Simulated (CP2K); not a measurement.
# C 1s spectrum of chloroketene

The C K edge of one free molecule of chloroketene (C₂HClO), computed by linear-response time-dependent DFT in CP2K (PBE with 45 % exact exchange, aug-pc-2 basis) at a relaxed geometry; the core level is corrected by the GW2X method. Each line is drawn as a Gaussian of 0.4 eV full width. Dashed lines mark the ionisation thresholds.

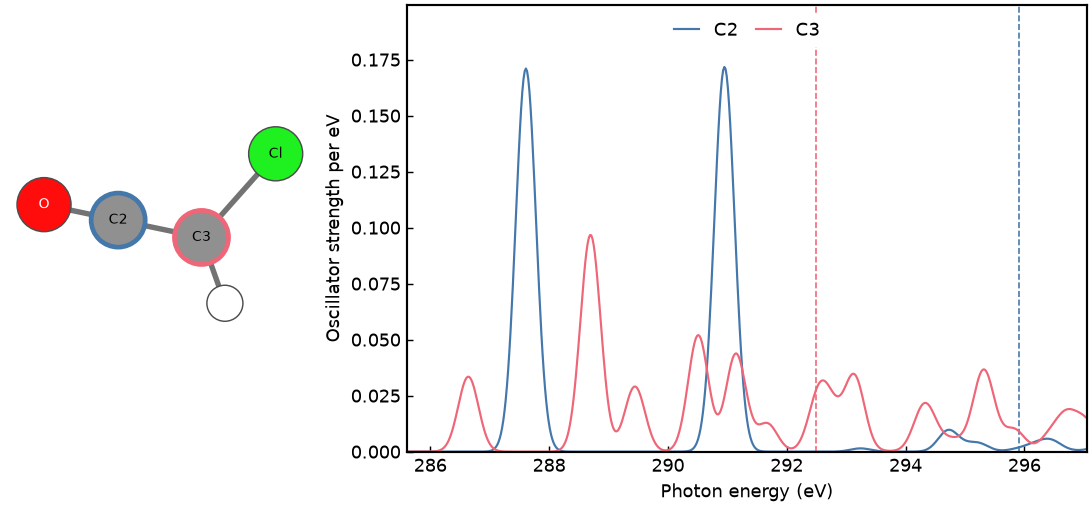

The first maxima lie at 286.6 eV, a weak one, for C3 (bonded to C, Cl and H) and 287.6 eV for C2 (bonded to C and O). The level of C2 is the deepest: its ionisation energy, 295.9 eV, exceeds that of C3 by 3.4 eV. Against measured spectra such C 1s lines come out up to 2.5 eV too high, by how much varies from molecule to molecule. Vibrations aren't included. Lines above the threshold stand for a continuum and depend on the basis set.

Run time: 49 s on 2 threads of Arm Neoverse V1, shared host (CP2K, core-level spectrum, PBEh(45%), all-electron, C2HClO, 5 atoms, basis aug-pc-2).
